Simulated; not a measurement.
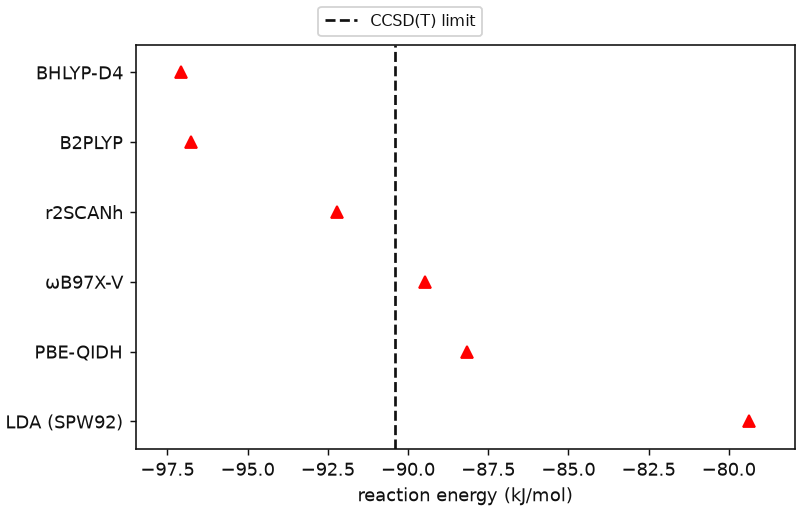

Electronic reaction energy of SiHSF₃ (F[Si](F)(F)S) + HF (F) → SiF₄ (F[Si](F)(F)F) + H₂S (S) (SMILES in brackets) at several levels (functionals in def2-TZVPP unless a basis is named), isolated molecules at PBE0-D4 triple-zeta geometries, minima by their frequencies, no zero-point or thermal terms. The line is frozen-core CCSD(T) at the basis limit (MP2 extrapolated from triple and quadruple zeta, plus CCSD(T) less MP2 in a smaller set). B2PLYP and PBE-QIDH hold a correlation term that converges slowly with the basis, so part of the distance to the limit is basis error. No dispersion term is added to B2PLYP, r2SCANh and PBE-QIDH. The limit lies 4.7 kJ/mol from CCSD(T)/def2-TZVPP, so the line itself is uncertain by a part of that.

Q: What range do the values span, the line included?

A: From −97.1 kJ/mol (BHLYP-D4) to −79.4 kJ/mol (LDA (SPW92)).

Q: Give the values.

A:
```csv
level,kJ/mol,less CCSD(T) limit
BHLYP-D4,−97.1,−6.7
B2PLYP,−96.8,−6.3
r2SCANh,−92.2,−1.8
ωB97X-V,−89.5,0.9
PBE-QIDH,−88.2,2.2
LDA (SPW92),−79.4,11.0
CCSD(T) limit,−90.4,0.0
```
